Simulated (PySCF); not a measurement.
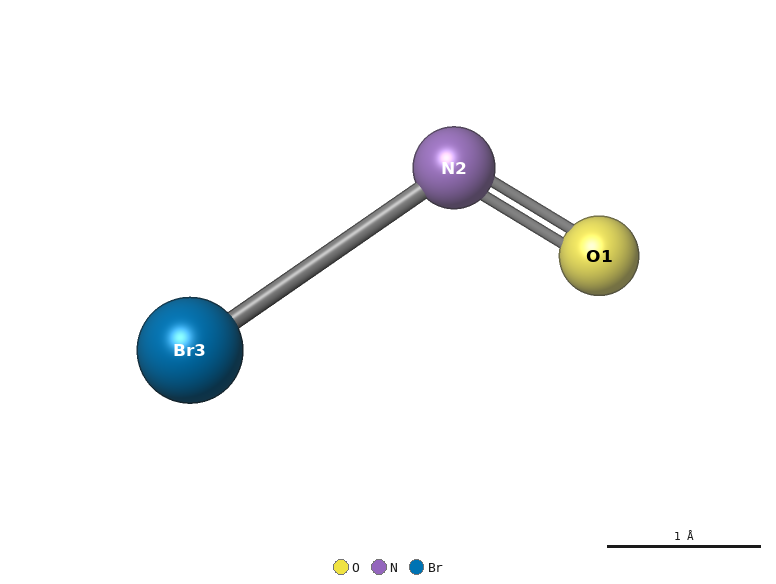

Orthographic view. Depth is shown by fading: the farther an atom, the more it takes the colour of the background. Computed geometry: PBE0-D3(BJ)/def2-SVP optimisation. No frequency run is at hand to confirm it as a minimum.

Give the geometry as a Z-matrix, atoms in numerical order, with these reference atoms: 2 to 1; 3 to 2, 1.

```
O  
N    1   1.129
Br   2   2.133   1   115.0
```

Cost: the PBE0-D3(BJ)/def2-SVP geometry optimisation behind this (3 atoms in its input) took 7 s (wall time) on one thread of Arm Neoverse V1, with a peak memory of 0.28 GiB. The host was shared, so the time is rough.
